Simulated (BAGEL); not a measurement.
# B2HBrF2 (SMILES FB(F)BBr) at RI-MP2/6-31G(d) (density fitting with qzvpp-jkfit, spherical functions)

What is the energy change on altering one bond length of B2HBrF2 at RI-MP2/6-31G* (density fitting with qzvpp-jkfit, spherical functions)? 

The calculation is run with BAGEL 1.2.2.

30 further runs of the same task are left out: 8 that didn't finish, 22 set aside as unsound or not needed.

**1. The system as given**

The species is B2HBrF2 (6 atoms), meant as a singlet with charge 0. SMILES: `FB(F)BBr`. Geometry: relaxed at GFN2-xTB.

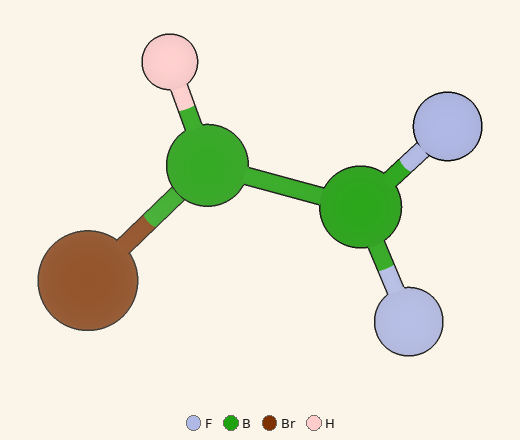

The structure, seen from a chosen angle (fluorine light blue, boron green, bromine brown, hydrogen pink).

**2. The energy at RI-MP2/6-31G(d) (density fitting with qzvpp-jkfit, spherical functions)**

Contents of mp2.json:

```json
{ "bagel" : [

{
  "title" : "molecule",
  "basis" : "6-31gs.json",
  "df_basis" : "qzvpp-jkfit",
  "angstrom" : true,
  "geometry" : [
    { "atom" : "F", "xyz" : [       0.829310,      -1.765240,       0.410080 ] },
    { "atom" : "B", "xyz" : [      -0.087690,      -0.818810,       0.287460 ] },
    { "atom" : "F", "xyz" : [      -1.277180,      -1.244150,       0.677500 ] },
    { "atom" : "B", "xyz" : [       0.254900,       0.733800,      -0.295970 ] },
    { "atom" : "Br", "xyz" : [      -1.054270,       2.036470,      -0.456170 ] },
    { "atom" : "H", "xyz" : [       1.334930,       1.057930,      -0.622900 ] }
  ]
},

{
  "title" : "hf"
},

{
  "title" : "mp2",
  "ncore" : 13
}

]}
```

The basis set 6-31G* is read from a file made from the Basis Set Exchange's data (not shown).

Command:

```
$ BAGEL_NUM_THREADS=1 BAGEL mp2.json > mp2.out
```

What it wrote:

```text
* using 1 threads per process

  ===============================================================
  ===============================================================

  *** Geometry ***

  { "atom" : "F", "xyz" : [      1.567169,     -3.335820,      0.774939 ] },
  { "atom" : "B", "xyz" : [     -0.165710,     -1.547327,      0.543221 ] },
  { "atom" : "F", "xyz" : [     -2.413520,     -2.351103,      1.280289 ] },
  { "atom" : "B", "xyz" : [      0.481691,      1.386681,     -0.559302 ] },
  { "atom" : "Br", "xyz" : [     -1.992282,      3.848371,     -0.862036 ] },
  { "atom" : "H", "xyz" : [      2.522652,      1.999198,     -1.177110 ] },

  Number of auxiliary basis functions:      588

  Since a DF basis is specified, we compute 2- and 3-index integrals:
    o Being stored without compression. Storage requirement is 0.038 GB

  Number of basis functions:       90
  Number of electrons      :       64

    * METHOD: MOLECULE                             0.64

  *** RHF ***

  === Nuclear Repulsion ===
   260.7487865326

      * DIIS with orbital gradients will be used.

  === RHF iteration (6-31gs.json) ===
      0      -2820.87494008          0.01762553           0.16
      1      -2821.00140613          0.01111101           0.17
      2      -2821.06128896          0.00113166           0.16
      3      -2821.06260056          0.00015183           0.16
      4      -2821.06262825          0.00005122           0.16
      5      -2821.06263222          0.00001666           0.16
      6      -2821.06263271          0.00000669           0.15
      7      -2821.06263279          0.00000243           0.15
      8      -2821.06263280          0.00000075           0.19
      9      -2821.06263280          0.00000028           0.16
     10      -2821.06263280          0.00000010           0.15
     11      -2821.06263280          0.00000003           0.15
     12      -2821.06263280          0.00000001           0.15
     13      -2821.06263280          0.00000000           0.15
    * SCF iteration converged.

    * Permanent dipole moment:
           (   -0.300401,    -0.309756,     0.166783) a.u.

    * METHOD: HF                                   2.62

  *** RHF ***

  === Nuclear Repulsion ===
   260.7487865326

      * DIIS with orbital gradients will be used.

  === RHF iteration (6-31gs.json) ===
      0      -2821.06263280          0.00000000           0.15
    * SCF iteration converged.

    * Permanent dipole moment:
           (   -0.300401,    -0.309756,     0.166783) a.u.

  === DF-MP2 calculation ===

    * freezing 13 orbitals
    * 3-index integral transformation done
    * assembly done

      MP2 correlation energy:   -0.7332809655      0.10

      MP2 total energy:       -2821.7959137638

    * METHOD: MP2                                  0.42

  ===============================================================
```

Run time: 4.2 s. Hardware: 1 thread of Intel Xeon Platinum 8259CL at 2.50GHz (Skylake/Cascade Lake), shared host; peak memory 0.17 GiB.

**3. The distorted shape**

Contents of calc.json:

```json
{ "bagel": [

{
  "title": "molecule",
  "basis": "6-31gs.json",
  "df_basis": "qzvpp-jkfit",
  "angstrom": true,
  "geometry": [
    { "atom": "F", "xyz": [       0.667273,      -1.813869,       0.459129 ] },
    { "atom": "B", "xyz": [      -0.249727,      -0.867439,       0.336509 ] },
    { "atom": "F", "xyz": [      -1.439217,      -1.292779,       0.726549 ] },
    { "atom": "B", "xyz": [       0.092863,       0.685171,      -0.246921 ] },
    { "atom": "Br", "xyz": [      -1.216307,       1.987841,      -0.407121 ] },
    { "atom": "H", "xyz": [       1.334930,       1.057930,      -0.622900 ] }
  ]
},

{ "title": "hf" },

{ "title": "mp2", "ncore": 13 }

]}
```

The basis set 6-31G* is read from a file made from the Basis Set Exchange's data (not shown).

Command:

```
$ BAGEL_NUM_THREADS=1 BAGEL calc.json > calc.out
```

What it wrote:

```text
* using 1 threads per process

  ===============================================================
  ===============================================================

  *** Geometry ***

  { "atom" : "F", "xyz" : [      1.260963,     -3.427716,      0.867628 ] },
  { "atom" : "B", "xyz" : [     -0.471916,     -1.639222,      0.635910 ] },
  { "atom" : "F", "xyz" : [     -2.719726,     -2.442998,      1.372979 ] },
  { "atom" : "B", "xyz" : [      0.175486,      1.294786,     -0.466613 ] },
  { "atom" : "Br", "xyz" : [     -2.298487,      3.756475,     -0.769347 ] },
  { "atom" : "H", "xyz" : [      2.522652,      1.999198,     -1.177110 ] },

  Number of auxiliary basis functions:      588

  Since a DF basis is specified, we compute 2- and 3-index integrals:
    o Being stored without compression. Storage requirement is 0.038 GB

  Number of basis functions:       90
  Number of electrons      :       64

    * METHOD: MOLECULE                             0.56

  *** RHF ***

  === Nuclear Repulsion ===
   259.9383130784

      * DIIS with orbital gradients will be used.

  === RHF iteration (6-31gs.json) ===
      0      -2820.86155496          0.01770343           0.15
      1      -2820.98935100          0.01123081           0.15
      2      -2821.05060791          0.00115364           0.14
      3      -2821.05201570          0.00015673           0.16
      4      -2821.05204544          0.00005208           0.16
      5      -2821.05204957          0.00001707           0.14
      6      -2821.05205007          0.00000680           0.15
      7      -2821.05205015          0.00000246           0.14
      8      -2821.05205016          0.00000079           0.15
      9      -2821.05205016          0.00000030           0.15
     10      -2821.05205016          0.00000011           0.15
     11      -2821.05205016          0.00000003           0.15
     12      -2821.05205016          0.00000001           0.14
     13      -2821.05205016          0.00000001           0.14
    * SCF iteration converged.

    * Permanent dipole moment:
           (   -0.194933,    -0.304294,     0.143379) a.u.

    * METHOD: HF                                   2.46

  *** RHF ***

  === Nuclear Repulsion ===
   259.9383130784

      * DIIS with orbital gradients will be used.

  === RHF iteration (6-31gs.json) ===
      0      -2821.05205016          0.00000000           0.14
    * SCF iteration converged.

    * Permanent dipole moment:
           (   -0.194933,    -0.304294,     0.143379) a.u.

  === DF-MP2 calculation ===

    * freezing 13 orbitals
    * 3-index integral transformation done
    * assembly done

      MP2 correlation energy:   -0.7347097811      0.09

      MP2 total energy:       -2821.7867599401

    * METHOD: MP2                                  0.40

  ===============================================================
```

Run time: 3.9 s. Hardware: 1 thread of Intel Xeon Platinum 8259CL at 2.50GHz (Skylake/Cascade Lake), shared host; peak memory 0.17 GiB.

**4. Summary of results**

Level: RI-MP2/6-31G* (density fitting with qzvpp-jkfit, spherical functions), 13 core orbitals frozen.

| quantity | value |
| --- | --- |
| first shape: total energy | -2821.79591 Eh |
| first shape: correlation energy (13 core orbitals frozen) | -733.3 mEh |
| distorted shape: total energy | -2821.78676 Eh |
| distorted shape: correlation energy (13 core orbitals frozen) | -734.7 mEh |
| energy change with the B4–H6 bond stretched from 1.174 to 1.350 Å | 0.249 eV |

What this shows: With the B4–H6 bond stretched from 1.174 to 1.350 Å the energy rises by 0.25 eV (24.0 kJ/mol). The first shape isn't relaxed at this level, so the change isn't measured from a minimum.
